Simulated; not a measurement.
# States across TiAl/BeO/TiAl

The density of states of TiAl/BeO/TiAl, layer by layer along the current (PBE). Dotted lines bound the barrier, the dashed one is the Fermi level; the scale's end colour stands for higher values too. The parts are TiAl L1_0 (001), BeO zinc blende (001) and TiAl L1_0 (001). To fit on one net, parts of the stack are strained in the plane by up to 2.2 %. The barrier's end planes leave it with Be₅O₄ in the cell rather than whole units of BeO. The stack stands between vacuum, so its outermost layers are free surfaces.

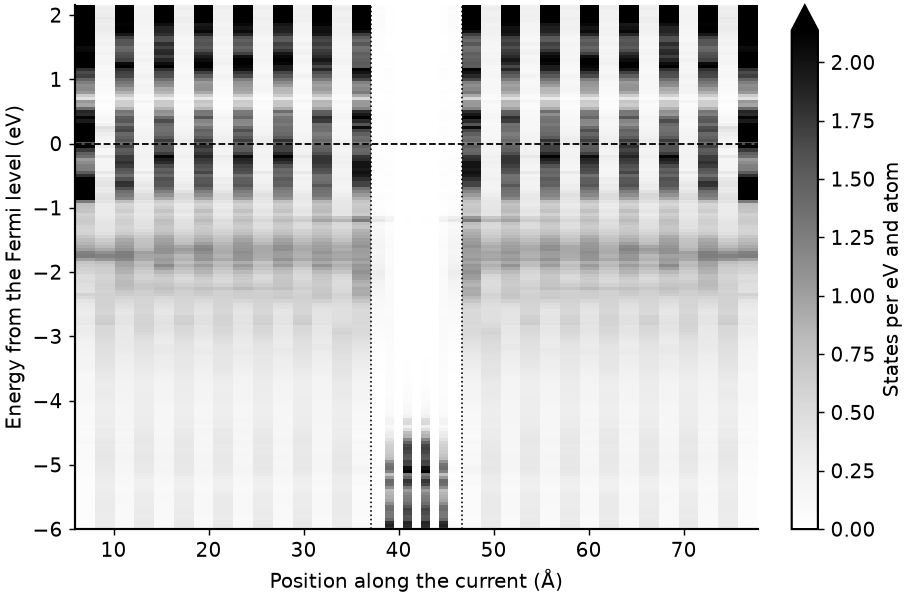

Within 0.15 eV of the Fermi level the layers inside both electrodes have about 0.25 (Al) and about 1.6 (Ti) states per eV and atom; the barrier's first layer has 0.027 (Be), its last one 0.027 (Be), and those between them 0.0018 to 0.023 (O) and 0.00020 to 0.0014 (Be). States of a metal reach a little way into an insulator beside it; here few of them are left in the middle. Only some of the empty bands were computed, so the map stops below the last of them and may lack states near its top.

Run time: 7.6 min on 4 threads of Arm Neoverse N1, shared host (SCF, transmission and DOS, PBE, Ti16Be5Al14O4, 39 atoms, k-mesh 10×10×1, cutoff 420 eV).
